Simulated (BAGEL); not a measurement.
**HF/3-21G (density fitting with qzvpp-jkfit) run of C3H4F2 (SMILES F/C=C\CF)**

Aim: the vertical singlet–triplet gap of C3H4F2 at HF/3-21G (density fitting with qzvpp-jkfit), from 2 runs. 

The calculation is run with BAGEL 1.2.2.

1 further run of the same task is left out (set aside as unsound or not needed).

### Step 1. The structure to begin with

C3H4F2: 9 atoms, total charge 0, spin state singlet. As SMILES, `F/C=C\CF`. The shape is that of a PBE0-D4/def2-TZVP optimisation. This is one conformer, not always the lowest.

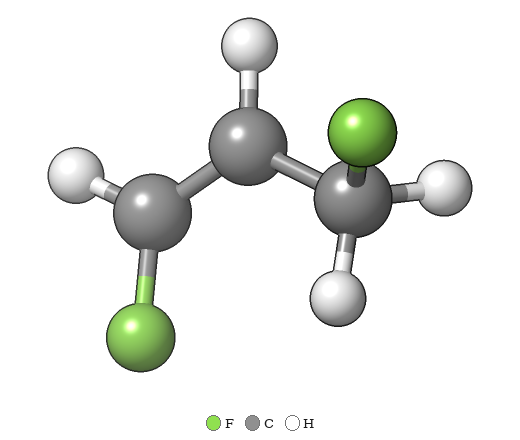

The structure, seen from a chosen angle (fluorine green, carbon grey, hydrogen white).

### Step 2. The energy at HF/3-21G (density fitting with qzvpp-jkfit)

The input, input.json:

```json
{ "bagel" : [

{
  "title" : "molecule",
  "basis" : "3-21g",
  "df_basis" : "qzvpp-jkfit",
  "angstrom" : true,
  "geometry" : [
    { "atom" : "F", "xyz" : [      -1.771300,       0.696200,      -0.764200 ] },
    { "atom" : "C", "xyz" : [      -0.756800,      -0.083800,      -1.148800 ] },
    { "atom" : "C", "xyz" : [       0.269900,      -0.355400,      -0.364300 ] },
    { "atom" : "C", "xyz" : [       0.439500,       0.155200,       1.019400 ] },
    { "atom" : "F", "xyz" : [       1.656600,       0.811400,       1.133700 ] },
    { "atom" : "H", "xyz" : [      -0.888900,      -0.458700,      -2.156900 ] },
    { "atom" : "H", "xyz" : [       1.042400,      -1.001300,      -0.765600 ] },
    { "atom" : "H", "xyz" : [       0.449800,      -0.666700,       1.742700 ] },
    { "atom" : "H", "xyz" : [      -0.352600,       0.856800,       1.286900 ] }
  ]
},

{
  "title" : "hf"
},

{
  "title" : "print",
  "file" : "orbitals.molden",
  "orbitals" : true
}

]}
```

On the command line:

```bash
$ BAGEL_NUM_THREADS=1 BAGEL input.json > input.out
```

Output:

```text
* using 1 threads per process

  ===============================================================
  ===============================================================

  *** Geometry ***

  { "atom" : "F", "xyz" : [     -3.347272,      1.315627,     -1.444129 ] },
  { "atom" : "C", "xyz" : [     -1.430145,     -0.158359,     -2.170917 ] },
  { "atom" : "C", "xyz" : [      0.510037,     -0.671609,     -0.688427 ] },
  { "atom" : "C", "xyz" : [      0.830535,      0.293285,      1.926387 ] },
  { "atom" : "F", "xyz" : [      3.130520,      1.533324,      2.142383 ] },
  { "atom" : "H", "xyz" : [     -1.679778,     -0.866817,     -4.075950 ] },
  { "atom" : "H", "xyz" : [      1.969851,     -1.892183,     -1.446774 ] },
  { "atom" : "H", "xyz" : [      0.849999,     -1.259880,      3.293226 ] },
  { "atom" : "H", "xyz" : [     -0.666317,      1.619117,      2.431889 ] },

  Number of auxiliary basis functions:      451

  Since a DF basis is specified, we compute 2- and 3-index integrals:
    o Being stored without compression. Storage requirement is 0.010 GB

  Number of basis functions:       53
  Number of electrons      :       40

    * METHOD: MOLECULE                             0.48

  *** RHF ***

  === Nuclear Repulsion ===
   168.4425521106

      * DIIS with orbital gradients will be used.

  === RHF iteration (3-21g) ===
      0       -312.92269938          0.02353926           0.10
      1       -313.02418244          0.01245579           0.08
      2       -313.05227051          0.00185162           0.07
      3       -313.05347591          0.00034701           0.09
      4       -313.05353273          0.00017042           0.07
      5       -313.05354488          0.00004053           0.07
      6       -313.05354594          0.00001652           0.06
      7       -313.05354606          0.00000388           0.06
      8       -313.05354607          0.00000139           0.06
      9       -313.05354607          0.00000061           0.06
     10       -313.05354607          0.00000017           0.06
     11       -313.05354607          0.00000004           0.06
     12       -313.05354607          0.00000002           0.06
     13       -313.05354607          0.00000001           0.06
    * SCF iteration converged.

    * Permanent dipole moment:
           (    0.294015,     0.816255,     0.363320) a.u.

    * METHOD: HF                                   1.25

    * METHOD: PRINT                                0.01

  ===============================================================
```

Run time: 2.4 s. Hardware: 1 thread of Intel Xeon at 2.50GHz (Skylake/Cascade Lake), shared host.

### Step 3. The triplet at the same level

The input, input.json:

```json
{ "bagel": [

{
  "title": "molecule",
  "basis": "3-21g",
  "df_basis": "qzvpp-jkfit",
  "angstrom": true,
  "geometry": [
    { "atom": "F", "xyz": [      -1.771300,       0.696200,      -0.764200 ] },
    { "atom": "C", "xyz": [      -0.756800,      -0.083800,      -1.148800 ] },
    { "atom": "C", "xyz": [       0.269900,      -0.355400,      -0.364300 ] },
    { "atom": "C", "xyz": [       0.439500,       0.155200,       1.019400 ] },
    { "atom": "F", "xyz": [       1.656600,       0.811400,       1.133700 ] },
    { "atom": "H", "xyz": [      -0.888900,      -0.458700,      -2.156900 ] },
    { "atom": "H", "xyz": [       1.042400,      -1.001300,      -0.765600 ] },
    { "atom": "H", "xyz": [       0.449800,      -0.666700,       1.742700 ] },
    { "atom": "H", "xyz": [      -0.352600,       0.856800,       1.286900 ] }
  ]
},

{
  "title": "uhf",
  "nopen": 2
},

{
  "title": "print",
  "file": "orbitals.molden",
  "orbitals": true
}

]}
```

On the command line:

```bash
$ BAGEL_NUM_THREADS=1 BAGEL input.json > input.out
```

Output:

```text
* using 1 threads per process

  ===============================================================
  ===============================================================

  *** Geometry ***

  { "atom" : "F", "xyz" : [     -3.347272,      1.315627,     -1.444129 ] },
  { "atom" : "C", "xyz" : [     -1.430145,     -0.158359,     -2.170917 ] },
  { "atom" : "C", "xyz" : [      0.510037,     -0.671609,     -0.688427 ] },
  { "atom" : "C", "xyz" : [      0.830535,      0.293285,      1.926387 ] },
  { "atom" : "F", "xyz" : [      3.130520,      1.533324,      2.142383 ] },
  { "atom" : "H", "xyz" : [     -1.679778,     -0.866817,     -4.075950 ] },
  { "atom" : "H", "xyz" : [      1.969851,     -1.892183,     -1.446774 ] },
  { "atom" : "H", "xyz" : [      0.849999,     -1.259880,      3.293226 ] },
  { "atom" : "H", "xyz" : [     -0.666317,      1.619117,      2.431889 ] },

  Number of auxiliary basis functions:      451

  Since a DF basis is specified, we compute 2- and 3-index integrals:
    o Being stored without compression. Storage requirement is 0.010 GB

  Number of basis functions:       53
  Number of electrons      :       40

    * METHOD: MOLECULE                             0.40

  *** Open-shell HF ***

  === Nuclear Repulsion ===
   168.4425521106

      * DIIS with orbital gradients will be used.

  === UHF iteration (3-21g) ===
      0       -312.74454220          0.04574612           0.13
      1       -312.87169566          0.02595344           0.12
      2       -312.90203498          0.01465651           0.12
      3       -312.91372517          0.00192640           0.13
      4       -312.91543958          0.00056119           0.12
      5       -312.91562603          0.00027189           0.15
      6       -312.91568146          0.00010833           0.16
      7       -312.91569131          0.00004466           0.18
      8       -312.91569314          0.00001833           0.14
      9       -312.91569344          0.00000494           0.15
     10       -312.91569346          0.00000241           0.13
     11       -312.91569347          0.00000089           0.14
     12       -312.91569347          0.00000043           0.12
     13       -312.91569347          0.00000017           0.12
     14       -312.91569347          0.00000007           0.12
     15       -312.91569347          0.00000004           0.09
     16       -312.91569347          0.00000001           0.11
     17       -312.91569347          0.00000001           0.14
    * SCF iteration converged.

    * S^2 (UHF) is 2.0207

    * Permanent dipole moment:
           (    0.186186,     0.836033,     0.263204) a.u.

    * METHOD: UHF                                  2.61

    * METHOD: PRINT                                0.01

  ===============================================================
```

It took 3.6 s on 1 thread of Intel Xeon at 2.50GHz (Skylake/Cascade Lake), shared host.

### Step 4. Results

Level: HF/3-21G (density fitting with qzvpp-jkfit).

| quantity | value |
| --- | --- |
| singlet: total energy | -313.05355 Eh |
| singlet: dipole moment | 2.39 D |
| singlet: HOMO energy | -10.60 eV |
| singlet: LUMO energy | 4.42 eV |
| singlet: HOMO–LUMO gap | 15.01 eV |
| triplet: total energy | -312.91569 Eh |
| triplet: dipole moment | 2.28 D |
| triplet: ⟨S²⟩ | 2.021 |
| vertical energy of the triplet above the singlet | 3.751 eV |

At this shape the triplet lies 3.75 eV (87 kcal/mol) above the singlet.
